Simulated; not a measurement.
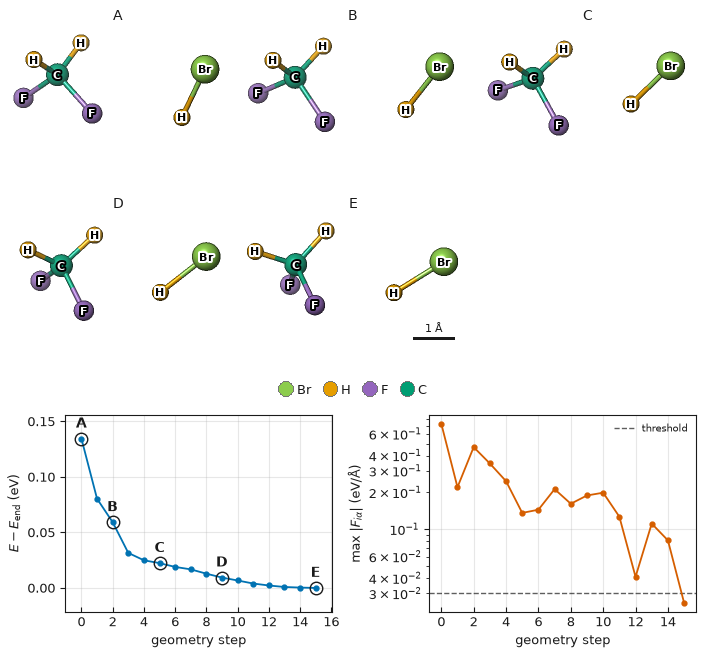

Frames of a relaxation of CH₃BrF₂ (coarse preliminary run), marked on the history of the run. A ball-and-stick model, seen at a tilt.

All numbers below come from RKS PBE-D4/def2-SVP. Settings: force threshold 0.03 eV/Å; at most 250 steps.

**What happens along the run?**

The largest move after the best rigid fit is that of an F atom, 0.81 Å. Largest moves by element: F 0.81 Å, H 0.71 Å, Br 0.71 Å, C 0.19 Å. Near-neighbour distances that change, for instance: Br–H 1.402 → 1.443 Å, C–F 1.352 → 1.379 Å, C–H 1.098 → 1.114 Å, C–F 1.343 → 1.353 Å. Over 15 geometry steps the energy falls by 0.134 eV. The largest force component goes from 0.73 to 0.025 eV/Å. From step 0 to 2: an H atom moves most (0.36 Å), energy −0.075 eV. From step 2 to 5: an H atom moves most (0.28 Å), energy −0.037 eV. From step 5 to 9: an F atom moves most (0.34 Å), energy −0.013 eV. From step 9 to 15: an F atom moves most (0.36 Å), energy −0.009 eV.

```json
{"step": "0", "E − E(0), eV": "0.0000", "largest force component, eV/Å": "0.7276"}
{"step": "1", "E − E(0), eV": "-0.0541", "largest force component, eV/Å": "0.2207"}
{"step": "2", "E − E(0), eV": "-0.0753", "largest force component, eV/Å": "0.4686"}
{"step": "3", "E − E(0), eV": "-0.1029", "largest force component, eV/Å": "0.3447"}
{"step": "4", "E − E(0), eV": "-0.1096", "largest force component, eV/Å": "0.2473"}
{"step": "5", "E − E(0), eV": "-0.1121", "largest force component, eV/Å": "0.1362"}
{"step": "6", "E − E(0), eV": "-0.1155", "largest force component, eV/Å": "0.1446"}
{"step": "7", "E − E(0), eV": "-0.1177", "largest force component, eV/Å": "0.2128"}
{"step": "8", "E − E(0), eV": "-0.1216", "largest force component, eV/Å": "0.1618"}
{"step": "9", "E − E(0), eV": "-0.1251", "largest force component, eV/Å": "0.1890"}
{"step": "10", "E − E(0), eV": "-0.1277", "largest force component, eV/Å": "0.1991"}
{"step": "11", "E − E(0), eV": "-0.1305", "largest force component, eV/Å": "0.1268"}
{"step": "12", "E − E(0), eV": "-0.1323", "largest force component, eV/Å": "0.0410"}
{"step": "13", "E − E(0), eV": "-0.1336", "largest force component, eV/Å": "0.1114"}
{"step": "14", "E − E(0), eV": "-0.1341", "largest force component, eV/Å": "0.0813"}
{"step": "15", "E − E(0), eV": "-0.1345", "largest force component, eV/Å": "0.0251"}
```

Limits of the set-up: the start holds two separate molecules, 2.4 Å apart at their closest, whose relative position is a soft coordinate.

Time and hardware: the run behind this (7 atoms in its input) took 17 s (wall time) on 4 threads of AMD EPYC 7R43. Command: `dft run in.yaml --threads 4 --pin off --events-out ev --progress --plain --max-ram 9574MiB`. The host was shared, so the time is rough. The program was a development build.
